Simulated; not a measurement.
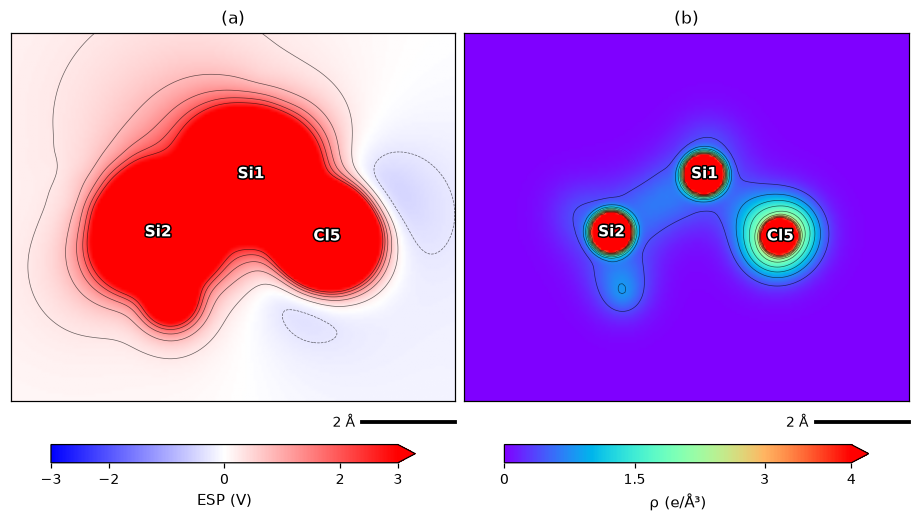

Figure. ClH₅Si₂···NH₃. (a) electrostatic potential; (b) electron density on the plane of atoms Si2, Si1 and Cl5.

Method: UKS B3LYP-D4/cc-pVDZ.

The calculation's input:

```
crystal:
  periodic: [false, false, false]
  atoms:
    - { symbol: Si, position_ang: [-1.354315, -0.108408, -0.067985] }
    - { symbol: Si, position_ang: [0.377574, -1.24236, 0.837477] }
    - { symbol: H, position_ang: [-1.296681, 0.177156, -1.52943] }
    - { symbol: H, position_ang: [-2.604434, -0.9028, 0.16897] }
    - { symbol: Cl, position_ang: [-1.696017, 1.728035, 0.932463] }
    - { symbol: H, position_ang: [1.748531, 0.780686, -0.363923] }
    - { symbol: "N", position_ang: [1.233966, 1.40903, -0.980353] }
    - { symbol: H, position_ang: [1.34137, -0.372145, 1.57617] }
    - { symbol: H, position_ang: [-0.177812, -2.246355, 1.799429] }
    - { symbol: H, position_ang: [1.118414, -1.975148, -0.238522] }
    - { symbol: H, position_ang: [0.779354, 0.855386, -1.70312] }
    - { symbol: H, position_ang: [0.530049, 1.896926, -0.431175] }
magnetization:
  spin_polarized: true
basis:
  gaussian: { orbitals: cc-pVDZ }
hamiltonian:
  xc: b3lyp
  dispersion: d4
relax:
  f_tol: 0.03
  max_steps: 50
output:
  orbitals: {}
```

Command:

```sh
dft run input.yaml --threads 4 --pin off --max-ram 5120MiB --backend cpu --events-out ev --progress --plain --runs-dir out
```

The fields are those of the run's last geometry, not of the input's.

Question: Read the bonding off the picture.

Answer:
- The plane passes through Si and Cl nuclei.
- Si–Cl (2.11 Å): ρ is about 0.78 e/Å³ halfway.
- Si–Si (2.36 Å): ρ is about 0.63 e/Å³ halfway.
- Outside the dense part of the complex the potential is most negative (−0.5 V) near Cl5.

Timing: the B3LYP-D4/cc-pVDZ relaxation behind this (12 atoms in its input) took 31 s of wall time on 4 threads of Arm Neoverse N1, with a peak memory of 0.37 GiB. The host was shared with other jobs. The program was a development build.
